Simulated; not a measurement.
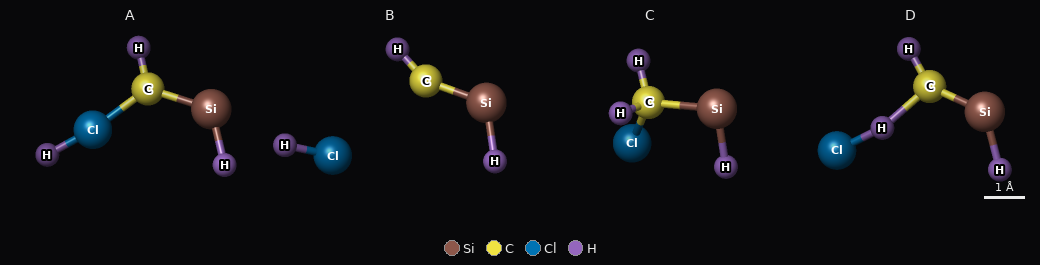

4 geometries from one relaxation of CH₃ClSi, in shuffled order. A ball-and-stick model, seen at a tilt.

The calculation used an electronic-structure code, RKS PBE-D4/def2-SVP. Set-up: force threshold 0.03 eV/Å; at most 250 steps.

> Order the frames from highest to lowest energy.

A, B, D, C. They are steps 0, 26, 42, 61, at +3.964 eV, +2.133 eV, +1.895 eV relative to the last. The largest move after the best rigid fit is that of an H atom, 2.05 Å. By element the largest moves are H 2.05 Å, Cl 1.48 Å, Si 0.61 Å, C 0.59 Å. Among the contacts that change: C–H 3.033 → 1.121 Å, Cl–H 1.330 → 2.401 Å, C–Si 1.711 → 1.922 Å, C–Cl 1.719 → 1.805 Å. New bonds form, among them: C–H (3.03 → 1.12 Å). Bonds break, among them: Cl–H (1.33 → 2.40 Å). Bond angles that change, for instance: C–Si–H 122.6° → 94.6°, Si–C–H 121.7° → 112.4°, Cl–C–H 113.0° → 107.7°. The energy falls by 3.964 eV in 55 accepted moves (61 points after the start). Largest force component: 3.9 eV/Å at the start, 0.013 eV/Å at the end. The line search rejected the trial steps at points 16, 17, 19, 24, 27, 60 of the run, counted from 0. The forces were under the threshold at step 12 (counted from 0), but the run went on from there.

Timing: the run behind this (6 atoms in its input) took 55 s (wall time) on 2 threads of Arm Neoverse V1. Command: `dft run in.yaml --threads 2 --pin off --events-out ev --progress --plain --max-ram 4352MiB`. The host was shared, and the program was a development build.
